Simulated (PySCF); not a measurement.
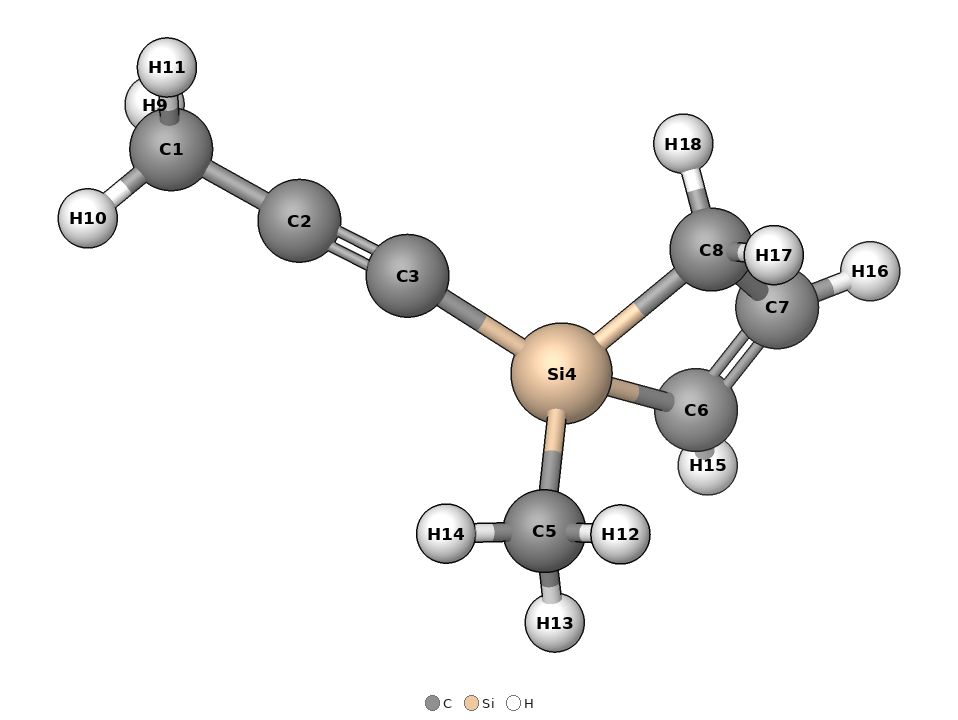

The species has charge −1 and is a spin doublet. The computed structure is the end point of a GFN2-xTB optimisation. No frequency run is at hand to confirm it as a minimum. Level of theory: UKS B3LYP, pcH-1 on C H Si, non-relativistic (PySCF 2.14.0). Fermi-contact and spin-dipolar terms alone, no spin-orbit part.

### Which nucleus has the largest dipolar (anisotropic) hyperfine coupling?

29Si at Si4: principal values −65.2, 28.5, 36.7 MHz.

List the isotropic and dipolar parts for the nuclei with the largest dipolar parts, one of each equivalent set.

```csv
atom,isotope,a_iso (MHz),dipolar part (MHz)
Si4,29Si,−294.4,"−65.2, 28.5, 36.7"
C2,13C,25.5,"−25.6, −23.0, 48.6"
C7,13C,17.1,"−17.7, −16.8, 34.5"
C6,13C,134.8,"−19.0, −3.5, 22.5"
C3,13C,88.0,"−13.5, −4.1, 17.6"
H16,1H,−11.5,"−9.5, 0.3, 9.2"
H15,1H,2.1,"−4.3, −1.1, 5.5"
H9,1H,38.6,"−2.2, −1.7, 3.8"
```

The geometry is semi-empirical. Around Si such bond lengths and angles can be off by a tenth of an ångström or more and by several degrees, and values that hang on the shape move with them.

The PySCF run behind this (18 atoms in its input) took 1.7 min of wall time on one thread of Arm Neoverse V2, with a peak memory of 1 GiB. The host was shared with other jobs, which can slow a run.
